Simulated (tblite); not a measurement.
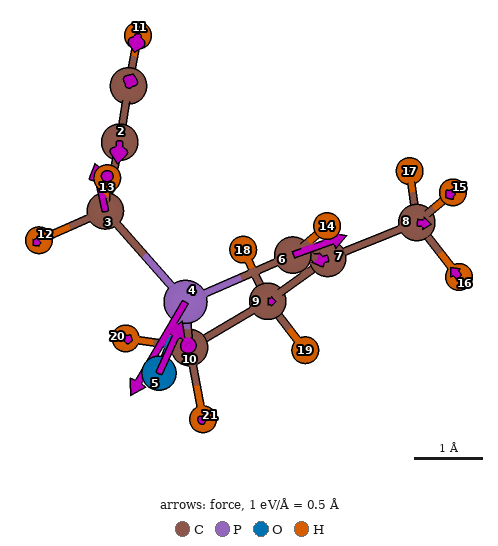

Starting geometry of C₈H₁₁OP with the computed forces as purple arrows. The picture is a ball-and-stick view, seen at a tilt.

All numbers below come from tblite 0.8.0, GFN2-xTB geometry optimisation, gas phase. 

Is this structure relaxed? If not, where do the atoms go?

Answer. It isn't relaxed: the largest force vector, on the P atom, is 3.31 eV/Å. The final displacements have little in common with the starting forces (cosine between the two patterns 0.25). The energy falls by 0.228 eV in 66 geometry steps. The largest move after the best rigid fit is that of an H atom, 0.20 Å. Largest moves by element: H 0.20 Å, C 0.13 Å, O 0.12 Å, P 0.05 Å. Some distances before and after: C–P 1.747 → 1.805 Å, C–P 1.806 → 1.853 Å, C–C 1.472 → 1.437 Å, O–P 1.503 → 1.468 Å. Bond angles that change, for instance: O–P–C 110.8° → 117.2°, O–P–C 124.5° → 118.9°, C–C–P 116.5° → 113.1°. Cost: 0.53 s on 1 thread of Arm Neoverse V2, on a shared host.
